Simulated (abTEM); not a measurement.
# Diffracted beams against thickness: NaWO₃ along [001]

NaWO₃ (space group Pm3̄m, No. 221), a = 3.915 Å. A parallel beam of 200 keV electrons enters along [001]; the intensities behind ever thicker crystals come from a multislice simulation (abTEM), averaged over 3 snapshots of vibrating atoms. Each diffracted beam stands for itself alone; its equivalents by symmetry are as strong.

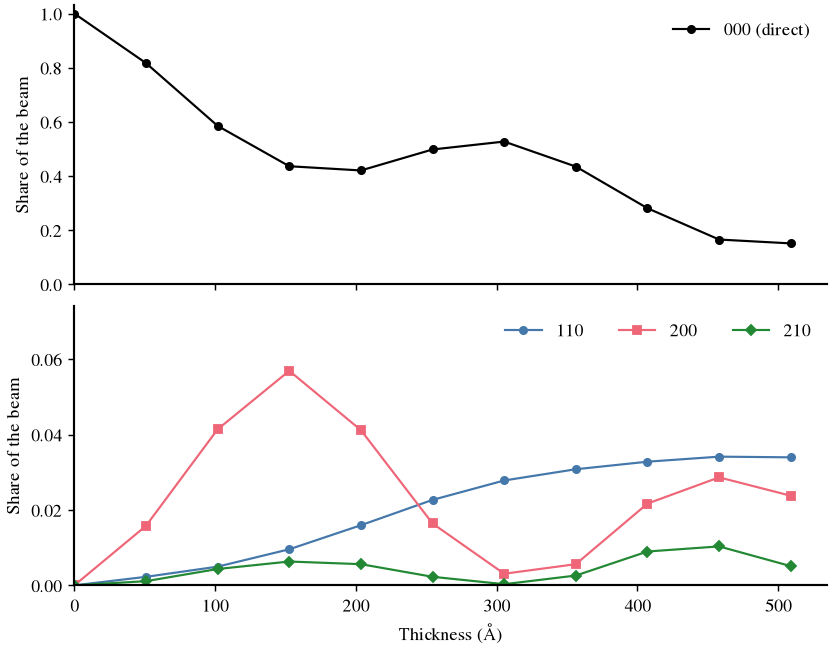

The direct beam falls to 42 % near 204 Å and is back at 53 % near 305 Å. Electrons scatter so strongly that those in the diffracted beams are scattered back again; in thick crystals intensity swings to and fro between the beams. The strongest diffracted beam, 200, reaches 5.7 % at 153 Å. The potential includes the change by bonding. With free atoms instead, the largest difference among the thicknesses shown is on 000 at 356 Å: 50.4 instead of 43.5 %. The run says nothing on whether this crystal structure is the stable one.

The run (abTEM, diffraction pattern, NaWO3) took 33 s on 1 thread of Arm Neoverse V1, shared host.
